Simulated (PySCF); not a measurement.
# C₂H₁₀O₂SSi₂: what the fields show

Input file:

```
{"job": {"kind": "nmr", "xc": "PBE0", "basis": "pcSseg-1"}, "charge": 0, "multiplicity": 1}
C      2.887518     0.551265     0.657603
O      1.660059     0.211783     0.078055
Si     1.376606    -1.119571    -0.830387
S     -0.630685    -0.967568    -1.471365
Si    -1.696936    -0.183170     0.269999
C     -3.365222     0.454419    -0.333579
O     -0.852180     1.042094     0.902042
H      2.768884     1.505958     1.169871
H      3.195765    -0.210816     1.376045
H      3.659889     0.644373    -0.107439
H      1.600360    -2.305805    -0.007563
H      2.199195    -1.121695    -2.029825
H     -1.784663    -1.291306     1.219005
H     -3.926755     0.878632     0.491921
H     -3.245398     1.224540    -1.090168
H     -3.953844    -0.347133    -0.766210
H      0.100407     1.046030     0.761007
```

Command:

```sh
OMP_NUM_THREADS=1 python probes_run.py task.json out
```

Geometry: GFN2-xTB.

Theory: PySCF 2.14.0, PBE0/pcSseg-1, SCF density, gas phase, non-relativistic.

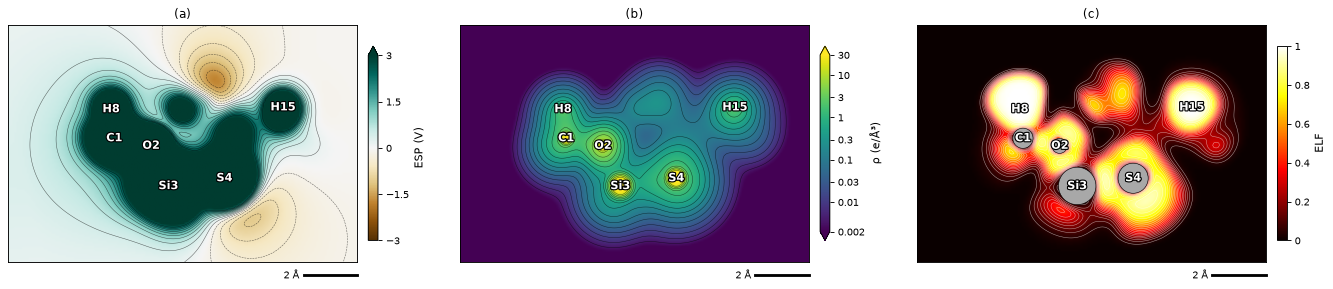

Figure 1. (a) electrostatic potential; (b) electron density; (c) electron localisation function on the plane of atoms O2, C1 and H8. Grey discs cover the atomic cores in the ELF map.

> Describe what can be read from this map.

The section cuts through C, O, Si, S and H sites.
C–O (1.40 Å): the density is about 2 e/Å³ at the midpoint, with its minimum of 1.7 e/Å³ about 0.5 Å from C; the ELF peaks at about 0.90 between the atoms; a polar covalent bond.
Si–O (1.64 Å): ρ is about 1.1 e/Å³ halfway; the ELF peaks at about 0.85 between the atoms: a shared but strongly polarised pair.
Si–S (2.11 Å): ρ is about 0.87 e/Å³ halfway; the ELF peaks at about 0.90 between the atoms: a shared electron pair.
C–H (1.09 Å): the density is about 2.1 e/Å³ at the midpoint; the ELF climbs to about 1 towards the hydrogen, as it does in any bond to H (an ordinary covalent bond to hydrogen).
The ELF also peaks beside S4, away from the bonds: lone-pair regions.
In this plane, outside the dense part of the molecule, the potential is most negative (−1.8 V) near O7, which lies off the plane.

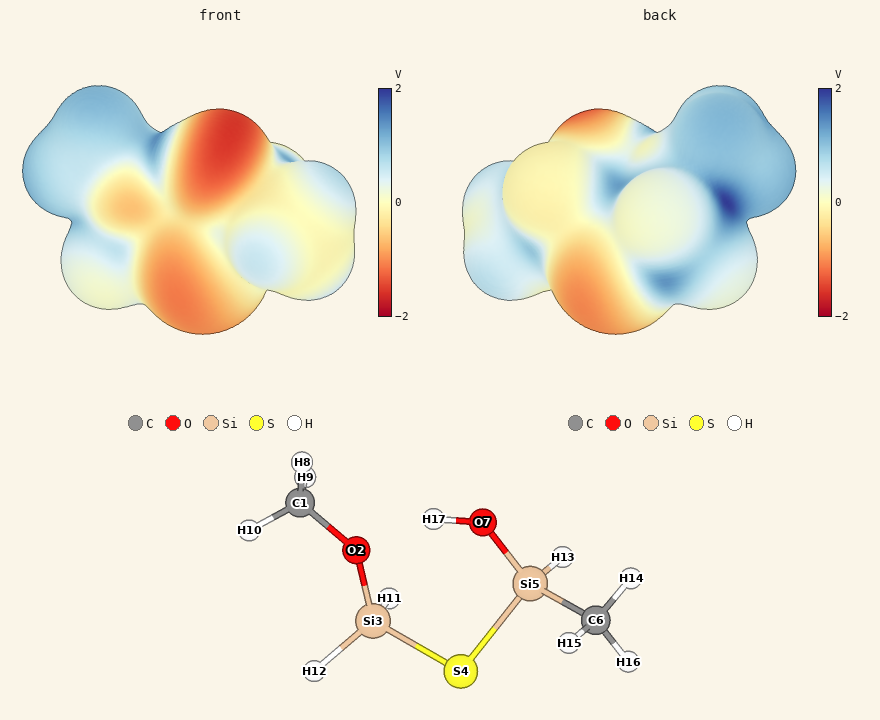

Figure 2. The molecular electrostatic potential painted on the density surface at 0.002 e/bohr³, seen from the front and from behind; red is negative and blue positive. The bare structure is drawn below in the same view.

> Describe the electrostatic potential map.

The most negative region (about −1.5 V) lies over O7, the most positive (about +1.7 V) over Si3. O7 is a likely acceptor of a hydrogen bond.

> How polar is the molecule by this calculation?

Its dipole moment is 2.64 D.

Cost: the PBE0/pcSseg-1 NMR shielding run behind this (17 atoms in its input) took 1.8 min (wall time) on one thread of Intel Xeon at 2.5 GHz, with a peak memory of 0.84 GiB. The host was shared, so the time is rough.
